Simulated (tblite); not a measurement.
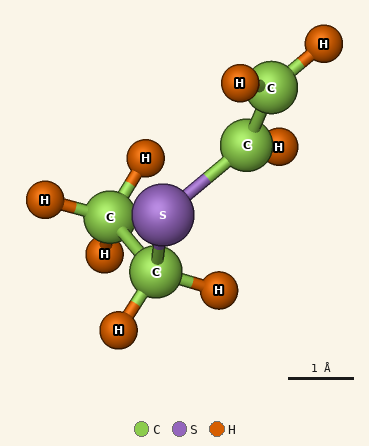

Figure 1. The structure as given in the input (ball-and-stick view, seen at a tilt).

Run report: C$_{4}$H$_{8}$S, geometry relaxation

System: C$_{4}$H$_{8}$S (ethyl vinyl sulfide).
Method: GFN2-xTB geometry optimisation, gas phase (tblite 0.8.0).

Output:
```
step      E/eV     max force
  0    -431.12861    2.186
  1    -431.16931    1.579
  2    -431.19017    0.280
  3    -431.19588    0.231
  4    -431.20214    0.197
  5    -431.20470    0.111
  6    -431.20640    0.124
  7    -431.20737    0.096
  8    -431.20811    0.067
  9    -431.20855    0.060
 10    -431.20887    0.041
 11    -431.20911    0.043
 12    -431.20933    0.044
 13    -431.20958    0.044
 14    -431.20991    0.058
 15    -431.21032    0.070
 16    -431.21074    0.056
 17    -431.21111    0.058
 18    -431.21142    0.047
 19    -431.21168    0.042
 20    -431.21185    0.032
 21    -431.21193    0.028
 22    -431.21199    0.026
 23    -431.21205    0.022
 24    -431.21211    0.025
 25    -431.21216    0.019
 26    -431.21219    0.020
 27    -431.21223    0.020
 28    -431.21230    0.034
 29    -431.21240    0.042
 30    -431.21250    0.033
 31    -431.21255    0.021
 32    -431.21259    0.021
 33    -431.21264    0.024
 34    -431.21270    0.033
 35    -431.21277    0.031
 36    -431.21282    0.022
 37    -431.21287    0.021
 38    -431.21294    0.027
 39    -431.21302    0.031
 40    -431.21310    0.024
 41    -431.21317    0.025
 42    -431.21325    0.029
 43    -431.21334    0.035
 44    -431.21344    0.027
 45    -431.21350    0.017
 46    -431.21353    0.013
 47    -431.21355    0.013
 48    -431.21358    0.015
 49    -431.21360    0.011
 50    -431.21361    0.010
 51    -431.21362    0.009
 52    -431.21363    0.010
 53    -431.21364    0.011
 54    -431.21365    0.008
 55    -431.21366    0.007
 56    -431.21367    0.007
 57    -431.21367    0.012
 58    -431.21369    0.017
 59    -431.21372    0.020
 60    -431.21377    0.021
 61    -431.21382    0.026
 62    -431.21388    0.028
 63    -431.21394    0.026
 64    -431.21401    0.032
 65    -431.21409    0.030
 66    -431.21415    0.021
 67    -431.21418    0.014
 68    -431.21420    0.016
 69    -431.21421    0.016
 70    -431.21423    0.012
 71    -431.21424    0.009
 72    -431.21425    0.009
 73    -431.21425    0.010
 74    -431.21426    0.009
 75    -431.21427    0.006
 76    -431.21427    0.003
```

Trajectory as extended XYZ (Å, eV, eV/Å), 8 of the 12 frames kept, from step=0 to step=76:
```
13
Properties=species:S:1:pos:R:3:forces:R:3 step=0 energy=-431.12861
C     2.6041    0.3673    0.6277   -1.0400   0.3850  -0.5660
C     1.3948    0.3204    0.0242    1.9230   0.3260   0.9870
S     0.5642   -1.1864   -0.1315   -0.5670  -0.2240  -0.4290
C    -0.9917   -0.6250   -0.9269   -0.5100  -0.3380   0.5090
C    -1.9294    0.0121    0.0945   -0.3430   0.2900  -0.1550
H     3.0762   -0.5160    1.0250   -0.0490   0.1160  -0.0560
H     3.1205    1.3175    0.7257   -0.0890  -0.3570  -0.0030
H     0.9581    1.2319   -0.3477   -0.2810  -0.1900  -0.1410
H    -1.4718   -1.5166   -1.3492    0.2370   0.0790   0.1280
H    -0.7760    0.0542   -1.7372    0.2680   0.2120  -0.1560
H    -2.8662    0.2965   -0.4089    0.2710  -0.0740   0.1500
H    -2.1848   -0.6784    0.9018    0.1840   0.0690  -0.1660
H    -1.5024    0.9229    0.5317   -0.0060  -0.2940  -0.1030
13
Properties=species:S:1:pos:R:3:forces:R:3 step=13 energy=-431.20958
C     2.6046    0.3846    0.6315   -0.0050   0.0010  -0.0030
C     1.4214    0.3127    0.0443   -0.0060  -0.0120   0.0050
S     0.5500   -1.1980   -0.1613   -0.0020  -0.0310   0.0000
C    -1.0102   -0.6172   -0.9185    0.0030  -0.0090  -0.0050
C    -1.9439    0.0239    0.0890   -0.0160   0.0140   0.0140
H     3.0847   -0.4932    1.0263    0.0080  -0.0060   0.0090
H     3.1325    1.3163    0.7322   -0.0330   0.0230  -0.0130
H     0.9137    1.1733   -0.3636    0.0060   0.0000  -0.0020
H    -1.4551   -1.5170   -1.3417   -0.0160  -0.0070  -0.0110
H    -0.7565    0.0653   -1.7289    0.0260   0.0230  -0.0090
H    -2.8752    0.3108   -0.3941   -0.0170   0.0080  -0.0400
H    -2.1734   -0.6751    0.8886    0.0170  -0.0170   0.0330
H    -1.4968    0.9139    0.5253    0.0350   0.0110   0.0240
13
Properties=species:S:1:pos:R:3:forces:R:3 step=20 energy=-431.21185
C     2.5968    0.3843    0.6311   -0.0310   0.0070  -0.0050
C     1.4152    0.2889    0.0444   -0.0070  -0.0050  -0.0010
S     0.5457   -1.2225   -0.1631   -0.0150   0.0240  -0.0130
C    -1.0067   -0.6150   -0.9197    0.0050  -0.0160   0.0050
C    -1.9361    0.0286    0.0925    0.0140  -0.0030  -0.0040
H     3.0983   -0.4763    1.0360    0.0010  -0.0110   0.0050
H     3.0962    1.3327    0.7210    0.0100   0.0090   0.0020
H     0.9025    1.1446   -0.3678    0.0000   0.0010  -0.0030
H    -1.4640   -1.5029   -1.3559   -0.0040   0.0050   0.0020
H    -0.7400    0.0749   -1.7211    0.0130  -0.0080   0.0140
H    -2.8647    0.3202   -0.3955    0.0090   0.0050   0.0200
H    -2.1645   -0.6710    0.8930   -0.0120  -0.0130  -0.0090
H    -1.4830    0.9138    0.5343    0.0180   0.0040  -0.0130
13
Properties=species:S:1:pos:R:3:forces:R:3 step=34 energy=-431.21270
C     2.5822    0.3893    0.6328    0.0120  -0.0040   0.0100
C     1.4045    0.2875    0.0398    0.0010   0.0040   0.0000
S     0.5435   -1.2284   -0.1667    0.0280  -0.0170  -0.0020
C    -1.0051   -0.6208   -0.9234   -0.0160   0.0160   0.0020
C    -1.9227    0.0287    0.0953   -0.0060   0.0040   0.0100
H     3.0826   -0.4705    1.0429   -0.0050   0.0140  -0.0020
H     3.0822    1.3383    0.7213   -0.0130  -0.0110   0.0000
H     0.8901    1.1394   -0.3783    0.0070   0.0020  -0.0040
H    -1.4693   -1.5033   -1.3623   -0.0040  -0.0010   0.0080
H    -0.7316    0.0702   -1.7213   -0.0110  -0.0040  -0.0070
H    -2.8489    0.3416   -0.3831    0.0030   0.0030  -0.0040
H    -2.1609   -0.6738    0.8907    0.0000  -0.0040  -0.0100
H    -1.4509    0.9023    0.5414    0.0030  -0.0030  -0.0020
13
Properties=species:S:1:pos:R:3:forces:R:3 step=41 energy=-431.21317
C     2.5718    0.3925    0.6379    0.0100   0.0020   0.0050
C     1.3999    0.2865    0.0349    0.0120   0.0020  -0.0140
S     0.5499   -1.2329   -0.1827   -0.0060  -0.0050  -0.0060
C    -1.0051   -0.6229   -0.9252   -0.0110  -0.0060  -0.0170
C    -1.9122    0.0310    0.0992    0.0030  -0.0050   0.0010
H     3.0707   -0.4651    1.0533    0.0060   0.0040   0.0050
H     3.0676    1.3430    0.7266    0.0030   0.0050   0.0130
H     0.8878    1.1360   -0.3905    0.0020   0.0050  -0.0020
H    -1.4750   -1.5065   -1.3542   -0.0160  -0.0180  -0.0070
H    -0.7414    0.0627   -1.7307    0.0100   0.0070  -0.0030
H    -2.8326    0.3633   -0.3777    0.0040  -0.0020   0.0080
H    -2.1598   -0.6791    0.8846   -0.0120   0.0130   0.0120
H    -1.4260    0.8920    0.5539   -0.0050  -0.0020   0.0050
13
Properties=species:S:1:pos:R:3:forces:R:3 step=55 energy=-431.21366
C     2.5641    0.3964    0.6445   -0.0060   0.0000  -0.0010
C     1.4017    0.2851    0.0235    0.0010  -0.0020  -0.0050
S     0.5558   -1.2365   -0.2045    0.0000   0.0030  -0.0030
C    -1.0095   -0.6286   -0.9298    0.0020   0.0010   0.0010
C    -1.9029    0.0309    0.1036    0.0000   0.0010   0.0000
H     3.0625   -0.4580    1.0671   -0.0030   0.0030   0.0050
H     3.0523    1.3503    0.7429    0.0020  -0.0050   0.0000
H     0.8936    1.1334   -0.4096    0.0010   0.0000   0.0000
H    -1.4855   -1.5134   -1.3510   -0.0010   0.0030   0.0010
H    -0.7537    0.0558   -1.7393    0.0030  -0.0010   0.0000
H    -2.8184    0.3835   -0.3678   -0.0020  -0.0030   0.0010
H    -2.1632   -0.6784    0.8857    0.0050  -0.0020   0.0020
H    -1.4012    0.8799    0.5639   -0.0020   0.0020   0.0010
13
Properties=species:S:1:pos:R:3:forces:R:3 step=62 energy=-431.21388
C     2.5541    0.3966    0.6508    0.0070  -0.0010   0.0070
C     1.4045    0.2831    0.0071   -0.0060   0.0100   0.0260
S     0.5589   -1.2382   -0.2219    0.0140   0.0050   0.0000
C    -1.0105   -0.6270   -0.9324   -0.0070   0.0040  -0.0040
C    -1.8963    0.0302    0.1090    0.0030   0.0010   0.0030
H     3.0418   -0.4556    1.0897   -0.0010  -0.0020   0.0010
H     3.0431    1.3496    0.7535    0.0020  -0.0010  -0.0090
H     0.9051    1.1307   -0.4375    0.0000  -0.0080  -0.0110
H    -1.4887   -1.5115   -1.3513   -0.0130   0.0070  -0.0110
H    -0.7607    0.0607   -1.7408    0.0010  -0.0080  -0.0110
H    -2.8176    0.3797   -0.3540    0.0030  -0.0120   0.0050
H    -2.1452   -0.6798    0.8942   -0.0010   0.0070   0.0000
H    -1.3931    0.8820    0.5628   -0.0010  -0.0030   0.0040
13
Properties=species:S:1:pos:R:3:forces:R:3 step=76 energy=-431.21427
C     2.5397    0.3976    0.6641    0.0000   0.0000  -0.0010
C     1.4065    0.2824   -0.0079    0.0010   0.0000   0.0010
S     0.5630   -1.2387   -0.2468   -0.0020   0.0000  -0.0020
C    -1.0136   -0.6236   -0.9396    0.0000   0.0010   0.0000
C    -1.8849    0.0285    0.1170   -0.0010   0.0000   0.0000
H     3.0088   -0.4515    1.1289   -0.0010   0.0010   0.0000
H     3.0344    1.3480    0.7625   -0.0010   0.0000   0.0000
H     0.9259    1.1248   -0.4824    0.0010  -0.0010   0.0010
H    -1.4999   -1.5042   -1.3580    0.0030  -0.0010   0.0010
H    -0.7726    0.0667   -1.7486    0.0010   0.0000  -0.0010
H    -2.8185    0.3670   -0.3285   -0.0010   0.0010   0.0020
H    -2.1123   -0.6819    0.9083   -0.0010   0.0000   0.0000
H    -1.3809    0.8854    0.5601    0.0000   0.0000   0.0000
```

This output came from the following input.

Input:
```
{"job": {"xc": "GFN2-xTB", "basis": "xTB", "kind": "relax"}, "charge": 0, "multiplicity": 1}
C      2.604100     0.367300     0.627700
C      1.394800     0.320400     0.024200
S      0.564200    -1.186400    -0.131500
C     -0.991700    -0.625000    -0.926900
C     -1.929400     0.012100     0.094500
H      3.076200    -0.516000     1.025000
H      3.120500     1.317500     0.725700
H      0.958100     1.231900    -0.347700
H     -1.471800    -1.516600    -1.349200
H     -0.776000     0.054200    -1.737200
H     -2.866200     0.296500    -0.408900
H     -2.184800    -0.678400     0.901800
H     -1.502400     0.922900     0.531700
```

The first line tells a small driver script what to run in tblite; the rest is the geometry in Å.

Command:
```bash
OMP_NUM_THREADS=1 python <driver script> task.json out
```

Results in brief:

```json
{"quantity": "outcome", "value": "converged"}
{"quantity": "total energy", "value": "−431.2143 eV"}
{"quantity": "hardware", "value": "1 CPU thread, shared host"}
{"quantity": "wall time", "value": "1.1 s"}
{"quantity": "peak memory", "value": "0.18 GiB"}
```

Hardware used: one thread of Intel Xeon at 2.5 GHz. The machine was shared with other jobs.
